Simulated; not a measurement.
## Run report: LaNi2P2, single-point calculation

The run: single-point calculation of LaNi2P2 (I4/mmm, 5 atoms in the cell). Method and program: DFT PBE, scalar-relativistic, plane waves, PAW, spin-polarised.

Figures and captions count atoms from 1; the log counts them from 0 in places.

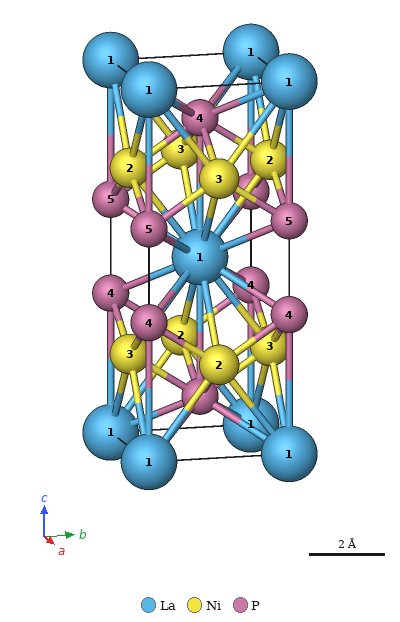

Fig. 1: The input geometry (ball-and-stick view of the cell 2 times as large as that of the calculation, set on its symmetry axes, seen slightly off an axis; atoms are numbered from 1 in the order of the input). An atom can appear more than once, as a periodic image.

### Summary

| quantity | value |
| --- | --- |
| outcome | converged |
| space group (tolerance 0.01 Å) | I4/mmm (139) |
| electrons treated | 57 |
| free energy | −19445.8014 eV |
| Fermi energy | 14.737 eV |
| gap on the k-point mesh | none (metallic) |
| net moment of the cell | 0.00 μB |
| integrated absolute moment | 0.00 μB |
| pressure | 1.09 GPa |
| largest force (length of the vector) | 0.754 eV/Å |
| hardware | 8 threads of Arm Neoverse V2, 24 GiB of memory available, shared host |
| wall time | 18 s (CPU time 2.2 min) |
| peak memory | 0.74 GiB |

### Notes

The program warns: some starting moments were not kept.

### The input
```yaml
crystal:
  lattice:
    - [-1.9470947409, 1.9470947409, 5.099074841]
    - [1.9470947409, -1.9470947409, 5.099074841]
    - [1.9470947409, 1.9470947409, -5.099074841]
  atoms:
    - { symbol: La, position: [0.0, 0.0, 0.0] }
    - { symbol: Ni, position: [0.75, 0.25, 0.5], spin: 0.8 }
    - { symbol: Ni, position: [0.25, 0.75, 0.5], spin: -0.8 }
    - { symbol: P, position: [0.374, 0.374, 0.0] }
    - { symbol: P, position: [0.626, 0.626, 0.0] }
basis:
  ecutwfc: 420
  ecutrho_ratio: 4
kpoints:
  mp_grid: { grid: [8, 8, 8] }
hamiltonian:
  xc: pbe
scf:
  occupations: { method: gaussian, width: 0.05 }
output:
  forces: true
  stress: true
  eigenvalues: true
  populations: true
magnetization:
  spin_polarized: true
```

Run as:
```bash
dft run input.yaml --threads 8 --pin off --max-ram 12288MiB --backend cpu --events-out ev --progress --plain --runs-dir out
```

### Log
```
basis.fft_grid_basis auto: the FFT boxes are laid along the combinations [[1, 0, 1], [0, 1, 1], [0, 0, 1]] of the cell's own vectors, 3.894, 3.894 and 5.795 Å long. The dense box has 27×27×40 points. Along the cell's own vectors, as sized, it would have 40×40×40, 2.19 times as many. Of the 8 symmetry operations that the crystal satisfies within crystal.symmetry.tolerance (time reversal apart; of a slab, those that keep its plane) the dense box along the cell's own vectors carries 8, and the one as laid loses 6 of those. basis.fft_grid_basis: typed keeps the cell's own vectors: state it where this run's energies or levels are differenced outside the engine with another run's, or held beside a run that keeps those vectors.
La: projections on atomic orbitals take those of the free atom [Kr 4d10] 4f0 5s2 5p6 5d1 6s2, of charge +0.00 (hamiltonian.pseudopotentials.projection_atoms); the dataset's partial waves leave at most 1.9e-5 of an orbital's norm unspanned inside its sphere
Engine: dft, aarch64-unknown-linux-gnu
Pseudopotentials: kind: paw
Pseudopotential: La, paw, valence charge 11, recommended cutoff 420 eV (normal), La.paw
Pseudopotential: Ni, paw, valence charge 18, recommended cutoff 420 eV (normal), Ni.paw
Pseudopotential: P, paw, valence charge 5, recommended cutoff 420 eV (normal), P.paw
Functional definition: PBE
  parameter kappa = 0.804
  parameter beta = 0.06672455060314922
  exchange = pbe_x(kappa = kappa, mu = beta*pi^2/3)
  correlation = pbe_c(beta = beta)
Crystal: 5 atoms, lattice volume = 77.326 Å³
Basis set: ecut = 420 eV, 1549 PW (Γ), FFT grids on a1+a3, a2+a3, a3, exchange–correlation on 54×54×80 points (8 copies of the dense FFT grid, shifted against one another)
Bands: 36, of which v1, the nominal top of the filled ones, is band 29 counted from 1 (28 counted from 0)
Symmetry: 8 space group operations
Space group: I-4m2 (ITA 119), of the structure as read, at distance tolerance 4.3e-5 Å
Magnetic group: BNS 139.538 (UNI 1198), of the structure as read, at distance tolerance 4.3e-5 Å
k-points: 59 of 512 (time reversal used)
Non-local potential: La, projectors of the file, l = 0: 3, l = 1: 2, l = 2: 2, l = 3: 3
Non-local potential: Ni, projectors of the file, l = 0: 3, l = 1: 2, l = 2: 3, l = 3: 1
Non-local potential: P, projectors of the file, l = 0: 2, l = 1: 2, l = 2: 2
PAW form: soft (Blöchl's): semilocal exchange-correlation on the pseudo side does not see the compensation charge
PAW one-centre angular grid: La, 590 points (default); XC on 64 Gauss nodes
PAW one-centre angular grid: Ni, 590 points (default); XC on 64 Gauss nodes
PAW one-centre angular grid: P, 110 points (default); XC on 64 Gauss nodes
Initial density: superposition of atomic densities (chi_scale 0.1, normalization cell, long waves kept (reshape's long-wave potential 0.00 eV rms))
Starting moments: Σ|m| = 1.6 μB on 2 of 5 sites
Starting magnetic order: antiferromagnet; an inversion exchanges its spin sublattices: spin-degenerate at every k-point
Initial wavefunctions: pseudopotential atomic-orbital guess
Functional: x = pbe(κ = 0.804, μ = 0.2195149727645171), c = pbe(β = 0.06672455060314922)
SCF iter   1: F=—  HF=-19449.487666 eV  |F-HF|=—  |Δ(HF+E_count)|=         —  Δρ=1.04e-1 (↑1.04e-1 ↓1.03e-1)  dr2=3.34e1  dr2_m=6.55e-1  M=-0.010 μB ∫|m|=0.800 μB  β_m=0.30  ethr=3.10e-3  ⟨swp⟩=6.1  Hψ=16489  notcnv=0
Mixer restart at iter 1: flushing history
preconditioner: auto → Kerker (q_TF=auto, 2.593 Å⁻¹)  [metal: Δε(μ)=0.003 eV  Ē_g=6.956 eV  σ=0.050 eV  W_gap=0.03  n_scr=24 (ndim 8)  ℏωp=26.4 eV  f_vac=0.000  D(μ)=11.65/eV (n_scr^D=188)]
spin=Collinear: Kerker preconditioning applied to the charge; magnetization (m = ρ↑ − ρ↓) channel mixes plain (no charge-response kernel on spin).
SCF iter   2: F=—  HF=-19441.726375 eV  |F-HF|=—  |Δ(HF+E_count)|=    7.76e0  Δρ=5.12e-2 (↑5.12e-2 ↓5.12e-2)  dr2=2.12e0  dr2_m=9.42e-1  M=-0.002 μB ∫|m|=0.378 μB  β_m=0.28  ethr=3.10e-3  ⟨swp⟩=4.0  Hψ=11414  notcnv=0  defer=264
SCF iter   3: F=—  HF=-19443.104316 eV  |F-HF|=—  |Δ(HF+E_count)|=    1.38e0  Δρ=3.41e-2 (↑3.41e-2 ↓3.41e-2)  dr2=7.34e-1  dr2_m=6.73e-1  M=-0.001 μB ∫|m|=0.323 μB  β_m=0.24  ethr=3.10e-3  ⟨swp⟩=2.1  Hψ=7220  notcnv=0  defer=308
SCF iter   4: F=—  HF=-19444.238744 eV  |F-HF|=—  |Δ(HF+E_count)|=    1.13e0  Δρ=2.91e-2 (↑2.91e-2 ↓2.91e-2)  dr2=6.61e-1  dr2_m=3.50e-1  M=-0.000 μB ∫|m|=0.199 μB  β_m=0.43  ethr=1.29e-3  ⟨swp⟩=2.2  Hψ=4838  notcnv=0  defer=308
SCF iter   5: F=—  HF=-19445.727896 eV  |F-HF|=—  |Δ(HF+E_count)|=    1.49e0  Δρ=7.24e-3 (↑7.19e-3 ↓7.24e-3)  dr2=6.46e-2  dr2_m=2.47e-2  M=0.000 μB ∫|m|=0.056 μB  β_m=0.58  ethr=1.16e-3  ⟨swp⟩=3.6  Hψ=8552  notcnv=0  defer=308
SCF iter   6: F=—  HF=-19445.801651 eV  |F-HF|=—  |Δ(HF+E_count)|=   7.38e-2  Δρ=1.97e-3 (↑1.97e-3 ↓1.83e-3)  dr2=4.66e-3  dr2_m=1.47e-3  M=0.000 μB ∫|m|=0.017 μB  β_m=0.79  ethr=1.13e-4  ⟨swp⟩=2.7  Hψ=7689  notcnv=0  defer=316
SCF iter   7: F=—  HF=-19445.799704 eV  |F-HF|=—  |Δ(HF+E_count)|=   1.95e-3  Δρ=2.74e-3 (↑2.74e-3 ↓2.56e-3)  dr2=1.45e-2  dr2_m=1.01e-4  M=0.000 μB ∫|m|=0.003 μB  β_m=0.79  ethr=8.18e-6  ⟨swp⟩=2.3  Hψ=8237  notcnv=0  defer=316
SCF iter   8: F=—  HF=-19445.801948 eV  |F-HF|=—  |Δ(HF+E_count)|=   2.24e-3  Δρ=1.88e-3 (↑1.56e-3 ↓1.88e-3)  dr2=5.93e-3  dr2_m=2.04e-5  M=0.000 μB ∫|m|=0.001 μB  β_m=0.52  ethr=8.18e-6  ⟨swp⟩=2.0  Hψ=8108  notcnv=0  defer=316
SCF iter   9: F=—  HF=-19445.801386 eV  |F-HF|=—  |Δ(HF+E_count)|=   5.61e-4  Δρ=2.79e-4 (↑2.79e-4 ↓2.38e-4)  dr2=8.85e-5  dr2_m=1.69e-5  M=0.000 μB ∫|m|=0.001 μB  β_m=0.76  ethr=8.18e-6  ⟨swp⟩=2.0  Hψ=5811  notcnv=0  defer=316
SCF iter  10: F=—  HF=-19445.801377 eV  |F-HF|=—  |Δ(HF+E_count)|=   8.83e-6  Δρ=7.67e-5 (↑7.67e-5 ↓7.62e-5)  dr2=1.54e-5  dr2_m=6.76e-7  M=0.000 μB ∫|m|=0.001 μB  β_m=0.87  ethr=1.55e-7  ⟨swp⟩=2.0  Hψ=7915  notcnv=0  defer=316
SCF iter  11: F=—  HF=-19445.801378 eV  |F-HF|=—  |Δ(HF+E_count)|=   2.70e-7  Δρ=2.34e-5 (↑2.06e-5 ↓2.34e-5)  dr2=1.59e-6  dr2_m=7.81e-8  M=0.000 μB ∫|m|=0.000 μB  β_m=0.93  ethr=2.70e-8  ⟨swp⟩=2.3  Hψ=6674  notcnv=0  defer=316
SCF iter  12: F=—  HF=-19445.801378 eV  |F-HF|=—  |Δ(HF+E_count)|=   3.53e-7  Δρ=1.06e-5 (↑9.75e-6 ↓1.06e-5)  dr2=2.87e-7  dr2_m=2.19e-9  M=0.000 μB ∫|m|=0.000 μB  β_m=0.97  ethr=2.79e-9  ⟨swp⟩=2.0  Hψ=6438  notcnv=0  defer=316
SCF iter  13: F=—  HF=-19445.801378 eV  |F-HF|=—  |Δ(HF+E_count)|=   1.74e-8  Δρ=3.29e-6 (↑3.27e-6 ↓3.29e-6)  dr2=2.57e-8  dr2_m=6.42e-12  M=-0.000 μB ∫|m|=0.000 μB  β_m=0.91  ethr=5.03e-10  ⟨swp⟩=2.0  Hψ=6818  notcnv=0  defer=316
SCF iter  14: F=-19445.801378 eV  HF=-19445.801378 eV  |F-HF|=1.75e-8  |Δ(HF+E_count)|=   1.38e-9  Δρ=2.56e-6 (↑2.56e-6 ↓2.52e-6)  dr2=1.71e-8  dr2_m=2.19e-12  M=-0.000 μB ∫|m|=0.000 μB  ethr=4.50e-11  ⟨swp⟩=10.0  Hψ=17814  notcnv=0
SCF 1 converged in 14 iterations: F = -19445.801378 eV  dr2 = 1.71e-8
  greatest PAW one-centre occupation: 1.001 electrons in one spin orbital (limit 2), on the Ni atom at site 2 (counted from 0), in its partial waves of l = 1
```

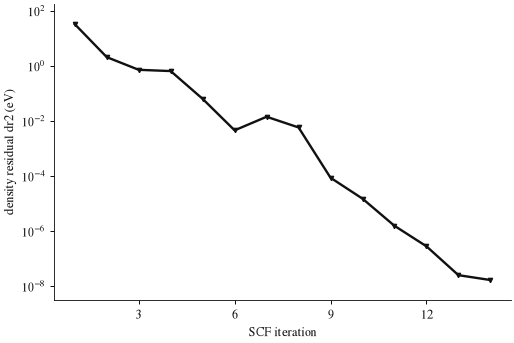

Fig. 2: Convergence of the self-consistent field: density residual dr2 against the SCF iteration. The residual comes down, with one marked jump up, by a factor of about 3, at step 7.

```
WARN: the starting moments were not kept: the SCF closed with an absolute magnetisation of 3.0e-6 μB, where they sum to 1.6 μB in size (2 sites). That is at most 0.1 of that sum. Measured as dr2_m measures the in/out step, that magnetisation stands 2.7e-12 eV from none, at or under the dr2_threshold of 1.0e-7 eV: it is no larger than a step whose dr2_m would equal this threshold. The system may hold no moment; this SCF shows only that its start led to no more than that. To try another start: raise the starting moments (crystal.atoms[].spin, magnetization.per_species, magnetization.initial_magnetization, or on a non-collinear deck that types none of these the spinor_matrix: blocks that start its atoms; where the total moment is fixed, keep their sum and leave initial_magnetization as it is; typed ones take the place of any that the run laid by itself, positive ones on a crystal's lanthanoids without a Hubbard term where scf.initial_density.shell_occupations: [] is typed) or, if the notice of its spin-set hold's release reads "site moments contracting" or "site moments show no strong build", lengthen the hold (scf.mixing.spin_hold: { on: { confirm: 4 } }). Each may lead to a state that holds a moment. A second SCF, from the converged charge density, with the starting moments and any scf.initial_density.shell_occupations laid on it anew, would have followed, and was not run: the deck does not ask for one (magnetization.retry_lost_moments is false, the default). To let it run, set magnetization.retry_lost_moments: true and run the deck again, where that key's refused combinations let it; where memory then withholds it, that run's warning says so.
SCF converged after 14 iterations
Magnetization: -0.0000 μB (28.5000 up, 28.5000 down)
Absolute magnetization: 0.0000 μB (∫|ρ↑−ρ↓|, with the PAW one-centre terms)
Spin contamination: 0.0000 ħ² per cell (⟨S²⟩ above its minimum at these occupations)
Per-site moments (μB) at R_I (Å): [(6.356261450869286e-9, 1.2534500393739256), (-5.42067552792327e-7, 0.9577035368693843), (4.3883718764513766e-7, 0.9577035368693843), (1.954854583365976e-8, 0.9577035368693843), (1.95485458017125e-8, 0.9577035368693843)]
Free energy (F): -19445.801378 eV
Harris-Foulkes:  -19445.801378 eV  (|F-HF|=1.75e-8)
Internal energy: -19445.799882 eV  (E = F + TS)
E sigma→0 (E₀):  -19445.800630 eV
Entropy (-TS):   -0.001496 eV (-0.299 meV/atom)
Fermi energy:    14.737203 eV
--- Per-component energies (eV) ---
  E_band       = -619.834550
  E_kinetic    = 908.736457
  E_local      = -10127.573636  (includes V_loc(G=0)·N_el)
  E_nonlocal   = 1439.594452
  E_hartree    = 4397.597769
  E_xc         = -436.419688
  E_vxc        = -493.996695  (∫ρ·V_xc dr)
  E_paw        = -9821.418854  (= ΣΔE_a)
  E_vpaw       = -1141.775908  (= ΣTr[D̂ρ^β])
  E_aug_tail   = 0.001006  (compensation charges beyond the density's cutoff)
  E_ewald      = -5806.317389
  E_smearing   = -0.001496  (= −TS)
  E_closure    = -0.000000  (closes the sum)
  Σ components = -19445.801378   (vs F -19445.801378, Δ=0.00e0)
--- Forces (eV/Å), atoms counted from 1 ---
  atom   1  La     0.00000000     0.00000000     0.00000000
  atom   2  Ni     0.00000000     0.00000000     0.00000000
  atom   3  Ni    -0.00000000    -0.00000000    -0.00000000
  atom   4  P      0.00000000     0.00000000    -0.75366952
  atom   5  P     -0.00000000    -0.00000000     0.75366952
  max |Σ_I F_I| component: 1.59e-22 eV/Å
--- Stress (GPa, compression-positive) ---
        3.280620      -0.000000       0.000000
       -0.000000       3.280620      -0.000000
        0.000000      -0.000000      -3.284951
  P = ⅓ Tr σ = 1.0921 GPa (10.921 kbar)
--- Band table (eV; the first three rows and the last of 118) ---
  k-point 0 ↑: bands = ["-88.4991", "-88.4936", "-48.9895", "-48.9826", "-48.8920", "-48.8920", "-48.8569", "-48.8569", "-17.3147", "-1.3727", "-0.9823", "-0.9823", "1.8217", "4.9825", "7.7485", "10.7935", "10.7935", "11.3100", "11.3100", "11.6579", "11.7384", "12.7314", "12.7529", "13.3281", "13.3281", "13.3937", "13.7242", "14.0856", "15.1023", "15.1023", "16.7371", "17.3788", "17.4131", "17.6377", "17.6377", "18.0842"]
  k-point 1 ↑: bands = ["-88.4987", "-88.4940", "-48.9890", "-48.9830", "-48.8926", "-48.8864", "-48.8626", "-48.8564", "-17.2984", "-1.3239", "-1.2319", "-1.0762", "2.2698", "4.8480", "8.0299", "10.2580", "10.6509", "10.8483", "11.4192", "11.8646", "11.8695", "12.7200", "12.7656", "13.2213", "13.2565", "13.2579", "13.7611", "14.1895", "14.3737", "15.6816", "17.1099", "17.3390", "17.4618", "17.5723", "17.6167", "17.6978"]
  k-point 2 ↑: bands = ["-88.4977", "-88.4949", "-48.9877", "-48.9843", "-48.8940", "-48.8764", "-48.8729", "-48.8553", "-17.2599", "-1.5541", "-1.2939", "-1.2179", "2.9540", "4.6560", "8.2291", "9.5599", "9.9134", "11.0378", "11.5676", "12.0270", "12.0407", "12.4979", "12.6615", "13.0465", "13.0778", "13.1152", "13.8180", "14.1040", "14.2686", "16.5793", "16.7833", "17.2971", "17.4131", "17.5174", "17.5323", "17.6085"]
  k-point 58 ↓: bands = ["-88.4990", "-88.4936", "-48.9895", "-48.9826", "-48.8920", "-48.8920", "-48.8569", "-48.8569", "-17.3121", "-1.6036", "-0.9824", "-0.9824", "2.8067", "3.6501", "9.4470", "10.5892", "10.5892", "11.1945", "11.3076", "11.3076", "11.7598", "11.9298", "13.2858", "13.4913", "13.6971", "13.6971", "14.0856", "14.9037", "15.0365", "16.2802", "16.2802", "16.6652", "16.9643", "16.9643", "17.4664", "17.7017"]
--- Löwdin populations: 5 sites ---
  site symbol       q [e]    m [muB]
     0     La     11.1773     0.0000
     1     Ni     17.4804    -0.0000
     2     Ni     17.4804     0.0000
     3      P      5.1547     0.0000
     4      P      5.1547     0.0000
  spilling = 0.009693 (of n_electrons = 57.000000)
```

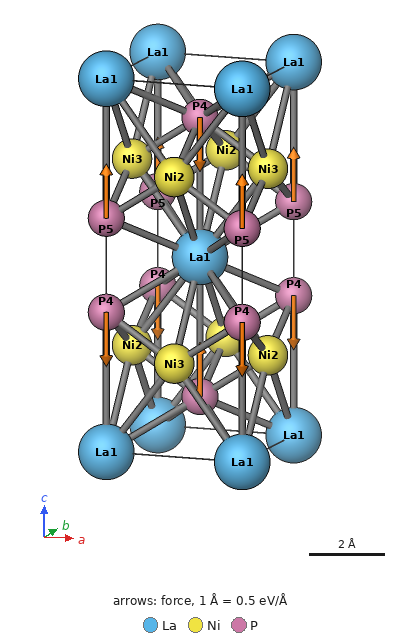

Fig. 3: Forces on the atoms as orange arrows (ball-and-stick view of the cell 2 times as large as that of the calculation, set on its symmetry axes, seen slightly off an axis; atoms are numbered from 1 in the order of the input). The largest act on P4, P5 (0.75 eV/Å). The geometry is not a stationary point of this energy.

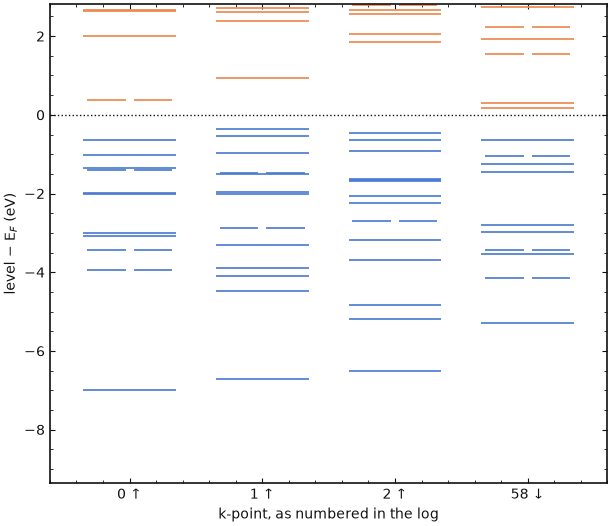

Fig. 4: Kohn–Sham levels near the Fermi level (dotted) at the few k-points that the log prints; levels within 0.02 eV of each other stand side by side. The system is metallic on the full mesh.
